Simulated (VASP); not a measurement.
Workfunction calculation, with input and output: Ni

System: Ni (slab, 14 atoms in the cell).
Method: Kohn-Sham DFT of a periodic cell, PBEsol, VASP PAW PBE potentials, recommended (VASP 6.6.1).

The run did not end well.

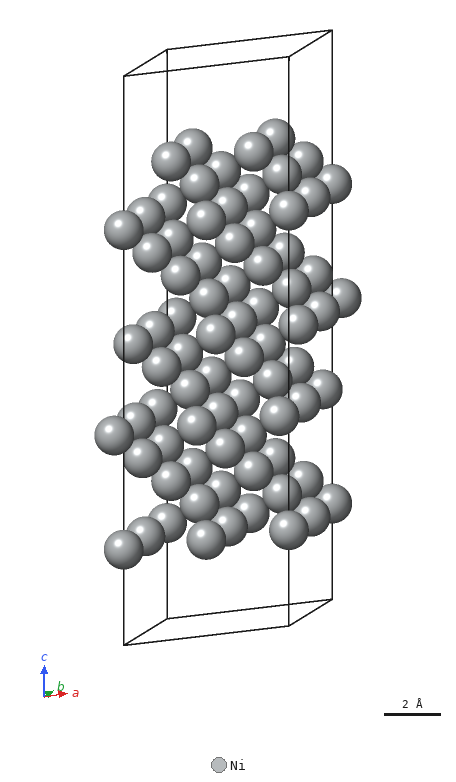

Figure 1. The input geometry (spheres-only view of the 2 × 2 repeat of the cell, with the vacuum cut short, seen slightly off an axis). An atom can appear more than once, as a periodic image.

**INCAR**
```
PREC     = Accurate       # precision mode
ENCUT    = 520            # plane-wave cutoff, eV
EDIFF    = 1E-6           # SCF threshold, eV
ISMEAR   = 1              # smearing method
SIGMA    = 0.1            # smearing width, eV
LREAL    = F              # projectors in reciprocal space
LASPH    = T              # aspherical terms in the spheres
NELM     = 120            # most SCF steps
ALGO     = Normal         # electronic algorithm
ISIF     = 2              # what is computed and relaxed
LWAVE    = F              # write WAVECAR
LCHARG   = F              # write CHGCAR
ISPIN    = 2              # spin polarisation
MAGMOM   = 0.8 0.8 0.8 0.8 0.8 0.8 0.8 0.8 0.8 0.8 0.8 0.8 0.8 0.8 # initial moments
LORBIT   = 11             # projections on sites
LMAXMIX  = 4              # l up to which the mixer works
LDIPOL   = T            
IDIPOL   = 3            
DIPOL    = 0.5 0.5 0.500
GGA      = PS             # functional
LVHAR    = T            
LVACPOTAV= T
```

**KPOINTS**
```
regular mesh
0
Gamma
  14 14 1
```

**POSCAR**
```
Ni
1.0
    4.3111019470      0.0000000000      0.0000000000
    3.5925849560      2.3830512650      0.0000000000
    0.0000000000      0.0000000000     29.7971591261
Ni
14
Direct
    0.0000000000      0.0000000000      0.2684819706
    0.7272727273      0.7272727273      0.3041001289
    0.4545454545      0.4545454545      0.3397182873
    0.1818181818      0.1818181818      0.3753364457
    0.9090909091      0.9090909091      0.4109546041
    0.6363636364      0.6363636364      0.4465727624
    0.3636363636      0.3636363636      0.4821909208
    0.0909090909      0.0909090909      0.5178090792
    0.8181818182      0.8181818182      0.5534272376
    0.5454545455      0.5454545455      0.5890453959
    0.2727272727      0.2727272727      0.6246635543
    0.0000000000      0.0000000000      0.6602817127
    0.7272727273      0.7272727273      0.6958998711
    0.4545454545      0.4545454545      0.7315180294
```

Run on 1 thread of AMD EPYC (Zen 3), 1656 GiB of memory available, shared host.

Launch command:
```bash
cat potpaw_PBE.64/Ni/POTCAR > POTCAR
mpirun -np 1 vasp_std > vasp.out
```

**OSZICAR**
```
N       E                     dE             d eps       ncg     rms          rms(c)
DAV:   1     0.111845700569E+04    0.11185E+04   -0.62548E+04 20536   0.188E+03
DAV:   2     0.163259044459E+02   -0.11021E+04   -0.10512E+04 20520   0.398E+02
DAV:   3    -0.946585666258E+02   -0.11098E+03   -0.98943E+02 21258   0.169E+02
DAV:   4    -0.982517553643E+02   -0.35932E+01   -0.35395E+01 22100   0.335E+01
DAV:   5    -0.983142485184E+02   -0.62493E-01   -0.62475E-01 24998   0.323E+00    0.387E+01
DAV:   6    -0.111386715208E+03   -0.13072E+02   -0.16719E+02 23064   0.187E+02    0.613E+01
DAV:   7    -0.127023107198E+03   -0.15636E+02   -0.17517E+02 24542   0.204E+02    0.647E+01
DAV:   8    -0.104364559201E+03    0.22659E+02   -0.72229E+01 30122   0.104E+02    0.555E+01
DAV:   9    -0.864014399577E+02    0.17963E+02   -0.36250E+01 25020   0.849E+01    0.307E+01
DAV:  10    -0.910126503578E+02   -0.46112E+01   -0.37295E+01 23048   0.108E+02    0.487E+01
DAV:  11    -0.868574862869E+02    0.41552E+01   -0.44976E+01 25792   0.778E+01    0.341E+01
DAV:  12    -0.821938336844E+02    0.46637E+01   -0.11007E+01 22342   0.548E+01    0.181E+01
DAV:  13    -0.826398784887E+02   -0.44604E+00   -0.81107E+00 23796   0.374E+01    0.178E+01
DAV:  14    -0.825907193113E+02    0.49159E-01   -0.64788E+00 22074   0.345E+01    0.213E+01
DAV:  15    -0.831706623203E+02   -0.57994E+00   -0.44800E+00 23566   0.238E+01    0.210E+01
DAV:  16    -0.822660530431E+02    0.90461E+00   -0.13058E+00 22132   0.173E+01    0.144E+01
DAV:  17    -0.820827472320E+02    0.18331E+00   -0.41293E-01 23306   0.757E+00    0.102E+01
DAV:  18    -0.820606448695E+02    0.22102E-01   -0.16723E+00 25944   0.151E+01    0.986E+00
DAV:  19    -0.820555201353E+02    0.51247E-02   -0.22695E-01 25964   0.487E+00    0.895E+00
DAV:  20    -0.819579983424E+02    0.97522E-01   -0.89536E-02 27718   0.432E+00    0.667E+00
DAV:  21    -0.818098439078E+02    0.14815E+00   -0.11937E-01 26248   0.456E+00    0.272E+00
DAV:  22    -0.817719772440E+02    0.37867E-01   -0.56708E-02 25206   0.173E+00    0.175E+00
DAV:  23    -0.817438767411E+02    0.28101E-01   -0.11290E-02 22268   0.134E+00    0.156E+00
DAV:  24    -0.817112199416E+02    0.32657E-01   -0.16643E-02 26678   0.187E+00    0.800E-01
DAV:  25    -0.817042554599E+02    0.69645E-02   -0.17376E-02 29338   0.133E+00    0.200E+00
DAV:  26    -0.817159950030E+02   -0.11740E-01   -0.12952E-02 21258   0.123E+00    0.140E+00
DAV:  27    -0.817301077584E+02   -0.14113E-01   -0.59184E-03 21920   0.630E-01    0.998E-01
DAV:  28    -0.817738114974E+02   -0.43704E-01   -0.11797E-02 20982   0.833E-01    0.784E-01
DAV:  29    -0.818055468189E+02   -0.31735E-01   -0.90306E-03 21574   0.802E-01    0.493E-01
```

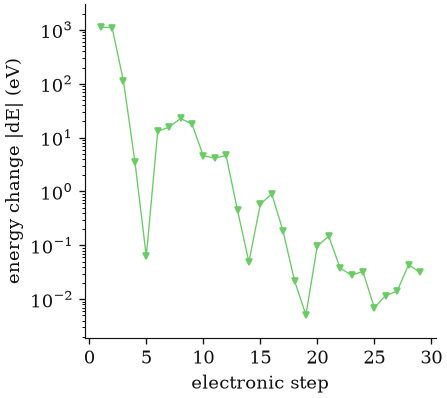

Figure 2. Convergence of the self-consistent field: energy change |dE| against the electronic step. It takes 29 electronic steps. The density is held fixed in the first few steps, and dE rises again when its update begins.

**Parts of OUTCAR**
```
PREC = Accurate
   ENCUT = 520
   EDIFF = 1E-6
   ISMEAR = 1
   LREAL = F
   LASPH = T
   NELM = 120
   ISIF = 2
   ISPIN = 2
   LORBIT = 11
   GGA = PS

 ion  position               nearest neighbor table
   1  0.000  0.000  0.268-   3 2.49   3 2.49   2 2.49   2 2.49   2 2.49
   2  0.727  0.727  0.304-   1 2.49   1 2.49   1 2.49   3 2.49   3 2.49   3 2.49   4 2.49   4 2.49

   3  0.455  0.455  0.340-   1 2.49   1 2.49   2 2.49   2 2.49   4 2.49   4 2.49   4 2.49   2 2.49
                             5 2.49   5 2.49
   4  0.182  0.182  0.375-   6 2.49   6 2.49   5 2.49   3 2.49   3 2.49   5 2.49   3 2.49   5 2.49
                             2 2.49   2 2.49
   5  0.909  0.909  0.411-   7 2.49   7 2.49   6 2.49   6 2.49   6 2.49   4 2.49   4 2.49   4 2.49
                             3 2.49   3 2.49
   6  0.636  0.636  0.447-   4 2.49   4 2.49   5 2.49   5 2.49   5 2.49   7 2.49   7 2.49   7 2.49
                             8 2.49   8 2.49
   7  0.364  0.364  0.482-   5 2.49   5 2.49   6 2.49   6 2.49   8 2.49   8 2.49   8 2.49   6 2.49
                             9 2.49   9 2.49
   8  0.091  0.091  0.518-  10 2.49  10 2.49   9 2.49   7 2.49   7 2.49   9 2.49   7 2.49   9 2.49
                             6 2.49   6 2.49
   9  0.818  0.818  0.553-  11 2.49  11 2.49  10 2.49  10 2.49  10 2.49   8 2.49   8 2.49   8 2.49
                             7 2.49   7 2.49
  10  0.545  0.545  0.589-   8 2.49   8 2.49   9 2.49   9 2.49   9 2.49  11 2.49  11 2.49  11 2.49
                            12 2.49  12 2.49
  11  0.273  0.273  0.625-   9 2.49   9 2.49  10 2.49  10 2.49  12 2.49  12 2.49  12 2.49  10 2.49
                            13 2.49  13 2.49
  12  0.000  0.000  0.660-  14 2.49  14 2.49  11 2.49  13 2.49  11 2.49  13 2.49  11 2.49  13 2.49
                            10 2.49  10 2.49
  13  0.727  0.727  0.696-  14 2.49  14 2.49  14 2.49  12 2.49  12 2.49  12 2.49  11 2.49  11 2.49

  14  0.455  0.455  0.732-  13 2.49  13 2.49  12 2.49  12 2.49  13 2.49

  LATTYP: Found a base centered orthorhombic cell.
 ALAT       =     2.4890158694
 B/A-ratio  =     3.3166247907
 C/A-ratio  =    11.9714620918

  Lattice vectors:

 A1 = (  -3.5925849560,  -2.3830512650,   0.0000000000)
 A2 = (   4.3111019470,   0.0000000000,   0.0000000000)
 A3 = (   0.0000000000,   0.0000000000,  29.7971591261)

Analysis of symmetry for initial positions (statically):
=====================================================================
 Subroutine PRICEL returns:
 Original cell was already a primitive cell.

 Routine SETGRP: Setting up the symmetry group for a
 base centered orthorhombic supercell.

 Subroutine GETGRP returns: Found  4 space group operations
 (whereof  2 operations were pure point group operations)
 out of a pool of  8 trial point group operations.

The static configuration has the point symmetry C_1h.
 The point group associated with its full space group is C_2h.

Analysis of symmetry for dynamics (positions and initial velocities):
=====================================================================
 Subroutine PRICEL returns:
 Original cell was already a primitive cell.

 Routine SETGRP: Setting up the symmetry group for a
 base centered orthorhombic supercell.

 Subroutine GETGRP returns: Found  4 space group operations
 (whereof  2 operations were pure point group operations)
 out of a pool of  8 trial point group operations.

The dynamic configuration has the point symmetry C_1h.
 The point group associated with its full space group is C_2h.

Analysis of structural, dynamic, and magnetic symmetry:
=====================================================================
 Subroutine PRICEL returns:
 Original cell was already a primitive cell.

 Routine SETGRP: Setting up the symmetry group for a
 base centered orthorhombic supercell.

 Subroutine GETGRP returns: Found  4 space group operations
 (whereof  2 operations were pure point group operations)
 out of a pool of  8 trial point group operations.

The overall configuration has the point symmetry C_1h.
 The point group associated with its full space group is C_2h.

 Subroutine INISYM returns: Found  4 space group operations
 (whereof  2 operations are pure point group operations),
 and found     1 'primitive' translations

----------------------------------------------------------------------------------------

                                     Primitive cell

  volume of cell :     306.1234

  direct lattice vectors                    reciprocal lattice vectors
     4.311101947  0.000000000  0.000000000     0.231959256 -0.349691736  0.000000000
     3.592584956  2.383051265  0.000000000     0.000000000  0.419630083  0.000000000
     0.000000000  0.000000000 29.797159126     0.000000000  0.000000000  0.033560246

  length of vectors
     4.311101947  4.311101947 29.797159126     0.419630083  0.419630083  0.033560246

  position of ions in fractional coordinates (direct lattice)
     0.000000000  0.000000000  0.268481971
     0.727272727  0.727272727  0.304100129
     0.454545454  0.454545454  0.339718287
     0.181818182  0.181818182  0.375336446
     0.909090909  0.909090909  0.410954604
     0.636363636  0.636363636  0.446572762
     0.363636364  0.363636364  0.482190921
     0.090909091  0.090909091  0.517809079
     0.818181818  0.818181818  0.553427238
     0.545454546  0.545454546  0.589045396
     0.272727273  0.272727273  0.624663554
     0.000000000  0.000000000  0.660281713
     0.727272727  0.727272727  0.695899871
     0.454545454  0.454545454  0.731518029

  ion indices of the primitive-cell ions
   primitive index   ion index
                 1           1
                 2           2
                 3           3
                 4           4
                 5           5
                 6           6
                 7           7
                 8           8
                 9           9
                10          10
                11          11
                12          12
                13          13
                14          14

----------------------------------------------------------------------------------------

 KPOINTS: regular mesh

Automatic generation of k-mesh.
 Grid dimensions read from file:
 generate k-points for:   14   14    1

 Generating k-lattice:

  Cartesian coordinates                     Fractional coordinates (reciprocal lattice)
     0.016568518 -0.024977981  0.000000000     0.071428571  0.000000000  0.000000000
     0.000000000  0.029973577  0.000000000     0.000000000  0.071428571  0.000000000
     0.000000000  0.000000000  0.033560246     0.000000000  0.000000000  1.000000000

  Length of vectors
     0.029973577  0.029973577  0.033560246

  Shift w.r.t. Gamma in fractional coordinates (k-lattice)
     0.000000000  0.000000000  0.000000000

 Subroutine IBZKPT returns following result:
 ===========================================

 Found     57 irreducible k-points:

 Following reciprocal coordinates:
            Coordinates               Weight
  0.000000  0.000000  0.000000      1.000000
  0.071429 -0.000000  0.000000      4.000000
  0.142857  0.000000  0.000000      4.000000
  0.214286  0.000000  0.000000      4.000000
  0.285714  0.000000  0.000000      4.000000
  0.357143  0.000000  0.000000      4.000000
  0.428571  0.000000  0.000000      4.000000
  0.500000  0.000000  0.000000      2.000000
  0.071429  0.071429  0.000000      2.000000
  0.142857  0.071429  0.000000      4.000000
  0.214286  0.071429  0.000000      4.000000
  0.285714  0.071429  0.000000      4.000000
  0.357143  0.071429  0.000000      4.000000
  0.428571  0.071429  0.000000      4.000000
  0.500000  0.071429  0.000000      4.000000
 -0.428571  0.071429  0.000000      4.000000
 -0.357143  0.071429  0.000000      4.000000
 -0.285714  0.071429  0.000000      4.000000
 -0.214286  0.071429  0.000000      4.000000
 -0.142857  0.071429  0.000000      4.000000
 -0.071429  0.071429  0.000000      2.000000
  0.142857  0.142857  0.000000      2.000000
  0.214286  0.142857  0.000000      4.000000
  0.285714  0.142857  0.000000      4.000000
 [... further k-points ...]
   k-points           NKPTS =     57   k-points in BZ     NKDIM =     57   number of bands    NBANDS=     90
   number of dos      NEDOS =    301   number of ions     NIONS =     14
   total plane-waves  NPLWV = 229376
   dimension x,y,z NGX =    32 NGY =   32 NGZ =  224
   dimension x,y,z NGXF=    64 NGYF=   64 NGZF=  448
   ions per type =              14
   NGX,Y,Z   is equivalent  to a cutoff of  12.34, 12.34, 12.50 a.u.
   NGXF,Y,Z  is equivalent  to a cutoff of  24.68, 24.68, 25.00 a.u.
 SYSTEM =  unknown system
   PREC   = accura    normal or accurate (medium, high low for compatibility)
   ISTART =      0    job   : 0-new  1-cont  2-samecut
   ICHARG =      2    charge: 1-file 2-atom 10-const
   ISPIN  =      2    spin polarized calculation?
   LNONCOLLINEAR =      F non collinear calculations
   LSORBIT =      F    spin-orbit coupling
   LASPH  =      T    aspherical Exc in radial PAW
   ENCUT  =  520.0 eV  38.22 Ry    6.18 a.u.   8.02  8.02 55.40*2*pi/ulx,y,z
   NELM   =    120;   NELMIN=  2; NELMDL= -5     # of ELM steps
   EDIFF  = 0.1E-05   stopping-criterion for ELM
   LREAL  =      F    real-space projection
   EDIFFG = 0.1E-04   stopping-criterion for IOM
   NSW    =      0    number of steps for IOM
   IBRION =     -1    ionic relax: 0-MD 1-quasi-New 2-CG
   NFREE  =      0    steps in history (QN), initial steepest desc. (CG)
   ISIF   =      2    stress and relaxation
   ISYM   =      2    0-nonsym 1-usesym 2-fastsym
   POTIM  = 0.5000    time-step for ionic-motion
   TEBEG  =    0.0;   TEEND  =   0.0 temperature during run
   PSTRESS=    0.0 pullay stress
   NELECT =     140.0000    total number of electrons
   NUPDOWN=      -1.0000    fix difference up-down
   EMIN   =  10.00;   EMAX   =-10.00  energy-range for DOS
   EFERMI =   0.00;   METHOD = LEGACY
   ISMEAR =     1;   SIGMA  =   0.10  broadening in eV -4-tet -1-fermi 0-gaus
   EFERMI_NEDOS =   21; number of points for ismear=-14 and -15
   IALGO  =     38    algorithm
   IMIX   =      4    mixing-type and parameters
     AMIX     =   0.40;   BMIX     =  1.00
     AMIX_MAG =   1.60;   BMIX_MAG =  1.00
  volume/ion in A,a.u.               =      21.87       147.56
  Fermi-wavevector in a.u.,A,eV,Ry     =   1.261301  2.383513 21.645232  1.590880
  Thomas-Fermi vector in A             =   2.394767
   LORBIT       =     11    0 simple, 1 ext, 2 COOP (PROOUT), +10 PAW based schemes
   GGA     = PS    functional components
   LHFCALC =     F    Hartree Fock is set to
   AEXX    =    0.0000 exact exchange contribution
   IVDW    =     0    specifies the selected vdW correction
   LEPSILON=     F    determine dielectric tensor
   LRPA    =     F    only Hartree local field effects (RPA)
 spin polarized calculation
 Methfessel and Paxton  Order N= 1 SIGMA  =   0.10
  energy-cutoff  :      520.00
  volume of cell :      306.12
 maximum number of plane-waves:      8312
   NGX = 15   NGY = 15   NGZ =111

 number of electron     139.9999962 magnetization      10.0727261

 number of electron     139.9999962 magnetization       9.2142233

 dipolmoment           0.000000      0.000000      0.000005 electrons x Angstroem

 Free energy of the ion-electron system (eV)
  ---------------------------------------------------
  ext. energy  EPLUGINS =         0.00000000
  ---------------------------------------------------
  free energy    TOTEN  =       -81.80554682 eV

  energy without entropy =      -81.80810598  energy(sigma->0) =      -81.80639987
```

**What the run reported**

```tsv
quantity	value
outcome	stopped at the time limit
wall time	3.4 h
```

**Diagnosis**

The run was cut off by its time limit, so the output is incomplete.
